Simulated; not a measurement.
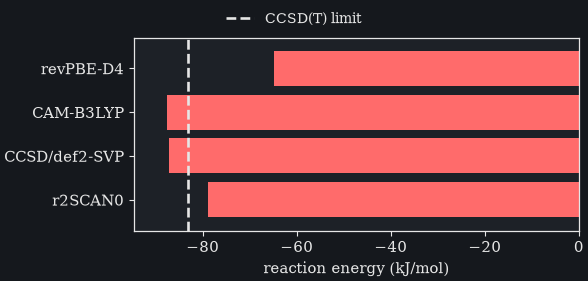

Electronic reaction energy of CH₂ClFO₂ (OC(O)(F)Cl) + H₂ ([H][H]) → CH₃FO₂ (OC(O)F) + HCl (Cl) (SMILES in brackets) at several levels (functionals in def2-TZVPP unless a basis is named), isolated molecules at PBE0-D4 triple-zeta geometries, minima by their frequencies, no zero-point or thermal terms. The line is frozen-core CCSD(T) at the basis limit (MP2 extrapolated from triple and quadruple zeta, plus CCSD(T) less MP2 in a smaller set). No dispersion term is added to CAM-B3LYP and r2SCAN0. The distance of CCSD/def2-SVP to the limit includes basis error.

Question: What do zero-point energy and temperature add?

Answer: Zero-point change 18.5 kJ/mol; at 298.15 K and 1 bar the CCSD(T) limit plus thermal terms gives an enthalpy of reaction of −67.0 and a free energy of −75.8 kJ/mol (harmonic PBE0-D4 modes, ideal gas).

Question: Which level comes closest to the line (CCSD(T) limit), and which misses most?

Answer: Closest CCSD/def2-SVP (−87.1 kJ/mol), against −83.1 kJ/mol; farthest revPBE-D4 (−64.8 kJ/mol).
